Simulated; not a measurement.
| atom | x (Å) | y (Å) | z (Å) |
| --- | --- | --- | --- |
| Si | -0.0985 | -0.1638 | 0.1635 |
| F | -0.6442 | -1.1379 | 1.3529 |
| H | 1.3726 | -0.0392 | 0.2777 |
| H | -0.7639 | 1.1543 | 0.2748 |
| H | -0.4565 | -0.8071 | -1.1246 |
| O | 0.2587 | 0.4890 | 3.4568 |
| H | -0.1812 | -0.2965 | 3.0574 |

Method: UKS B3LYP/6-31G*.

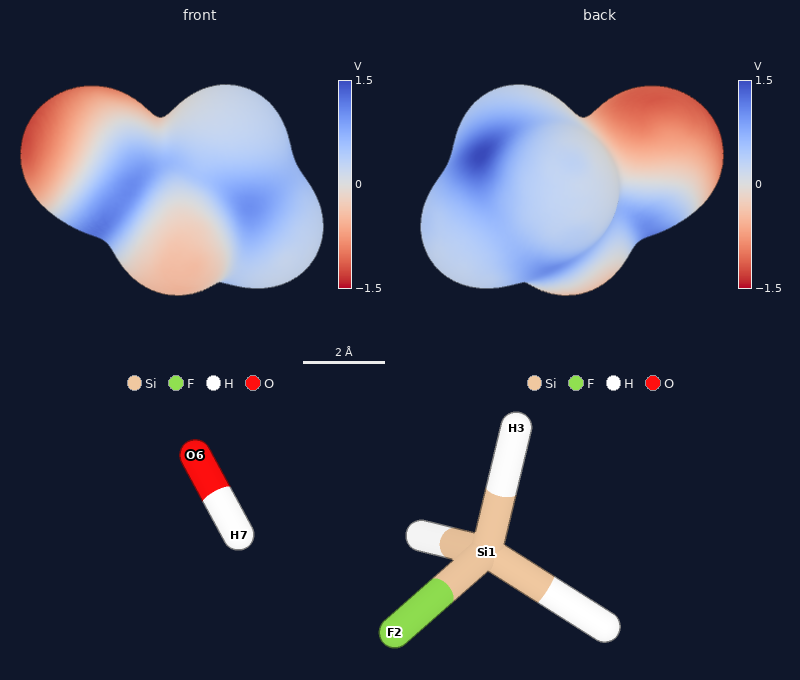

FH3Si···OH (doublet). The molecular electrostatic potential painted on the density surface at 0.001 e/bohr³, seen from the front and from behind; the colour scale runs from red (negative) to blue (positive). The bare structure is drawn below in the same view.

Question: Where is the surface potential most negative and most positive?

Answer: The most negative region (about −1.2 V) lies over O6, the most positive (about +1.4 V) over Si1. O6 is a likely acceptor of a hydrogen bond.

Run time: the B3LYP/6-31G* relaxation behind this (7 atoms in its input) needed 3.3 min of wall time on one thread of Arm Neoverse V2, with a peak memory of 0.16 GiB. The host was shared with other jobs. The program was a development build.
